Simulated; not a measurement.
**AlH$_{2}$N···HF: density, localisation and related maps**

| atom | x (Å) | y (Å) | z (Å) |
| --- | --- | --- | --- |
| Al | -0.9724 | -0.5852 | 0.7163 |
| H | 1.6947 | 0.0157 | 1.1001 |
| F | 1.6908 | 0.4222 | 0.2543 |
| N | -1.6403 | -0.0648 | -0.9031 |
| H | -2.5970 | -0.2206 | -1.2341 |
| H | -1.1188 | 0.4328 | -1.6325 |

Not at a stationary point (largest force 0.6 eV/Å).

Level of theory: RKS revPBE/6-31G*.

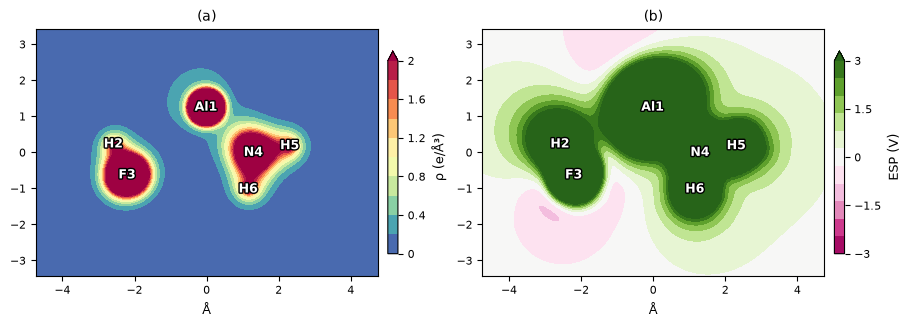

Figure 1. (a) electron density; (b) electrostatic potential on the molecular plane.

> Interpret the plot.

- The section cuts through Al, H, F and N sites.
- Al1···F3 (2.88 Å): the density falls to about 0.09 e/Å³ on the way.
- Al–N (1.83 Å): the density is about 0.72 e/Å³ at the midpoint.
- F–H (0.94 Å): ρ is about 4.3 e/Å³ halfway.
- N–H (1.02 Å): the density is about 2.7 e/Å³ at the midpoint.
- Outside the dense part of the complex the potential is most negative (−0.9 V) near F3.

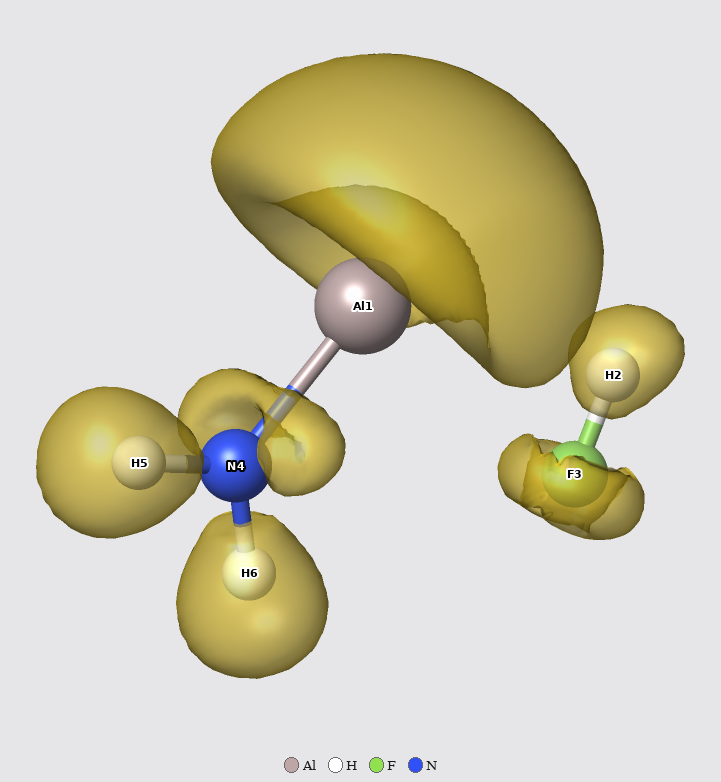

Figure 2. Isosurface of the electron localisation function at 0.85 (yellow), seen at a tilt. Core shells and regions of very low density are left out.

> Describe the localisation domains.

At this value the surface marks out three regions around hydrogen nuclei, one lobe of the valence shell of N pointing towards Al, one lobe on Al, pointing away from the bonds (lone pairs) and one region wrapped around F (its valence shell). Profiles from the grid: Al1···F3 (2.88 Å): the ELF dips to about 0.10 between them. Al–N (1.83 Å): the ELF peaks at about 0.90 in the valence shell of N, 0.6 Å from its nucleus, and is about 0.55 at the midpoint.

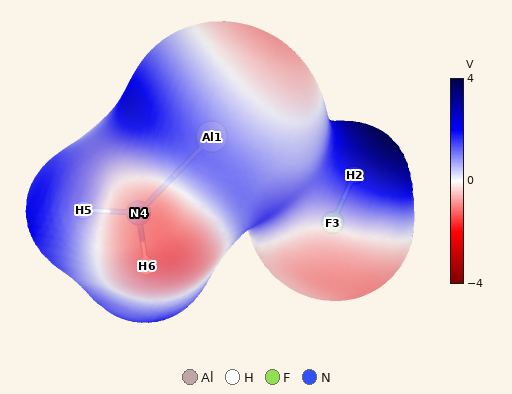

Figure 3. The molecular electrostatic potential painted on the density surface at 0.004 e/bohr³, seen at a tilt; the colour scale runs from red (negative) to blue (positive).

> Where is the surface potential most negative and most positive?

The most negative region (about −1.2 V) lies over N4, the most positive (about +3.8 V) over H2. N4 is a likely acceptor of a hydrogen bond.

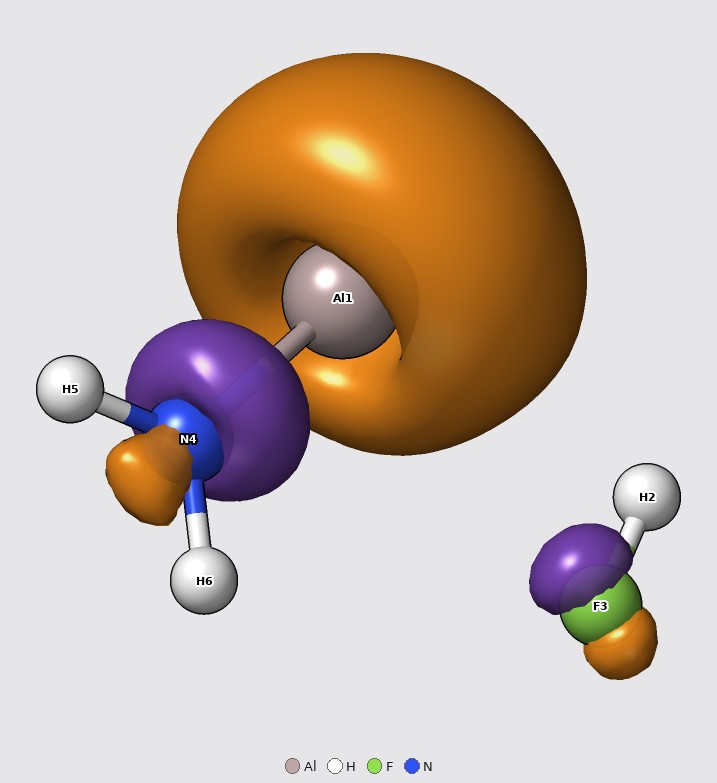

Figure 4. The HOMO at ±0.15 Å⁻³ᐟ² (orange and purple are the two phases), seen at a tilt.

> Describe this orbital and give its energy.

It lies mainly on Al1 (about 80 %) and N4 (about 10 %); it is symmetric in the molecular plane (an in-plane orbital: σ, lone-pair or in-plane π type). Its energy is −5.09 eV.

The revPBE/6-31G* relaxation behind this (6 atoms in its input) took 18 s of wall time on one thread of Arm Neoverse V2, with a peak memory of 0.12 GiB. Command: `dft run input.yaml --threads 1 --pin off --max-ram 2048MiB --backend cpu --events-out ev --progress --plain --runs-dir out`. The host was shared with other jobs. The program was a development build.
